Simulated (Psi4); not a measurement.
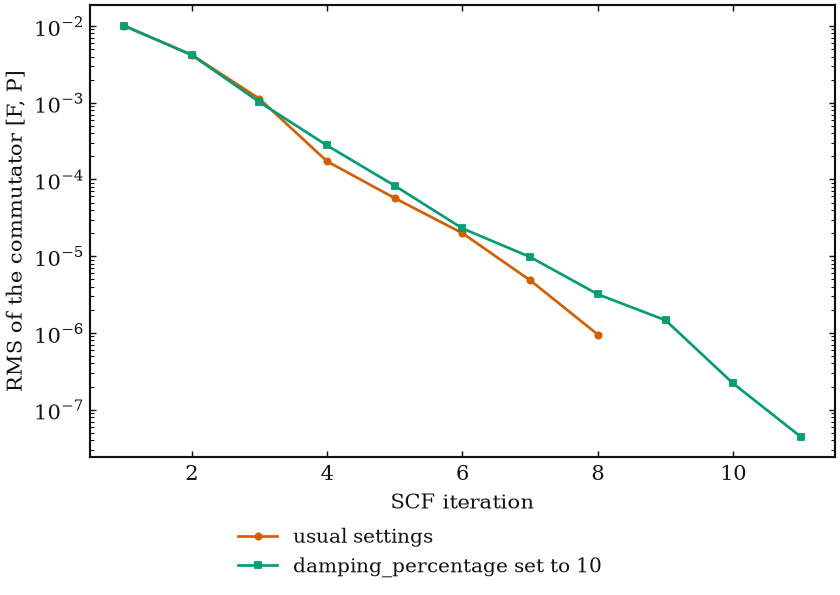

Two SCF runs that differ in one setting.
The run: H5N2 (SMILES N[NH3+]) (charge +1), by RHF HF, 3-21G in Psi4 1.11.

Question: How did each SCF end?

Answer: “usual settings” converged in 8 iterations. “damping_percentage set to 10” converged in 11 iterations. Damping keeps part of the old density at each step, which slows an SCF that didn't need it. Both end at the same energy within 1 meV.

Time and hardware: of two timed runs behind this (inputs of 7 atoms), the shorter took 1 s of wall time and the longer 1.1 s, on one thread of AMD EPYC 9B45 (Zen 5). The hosts were shared with other jobs, which can slow a run.
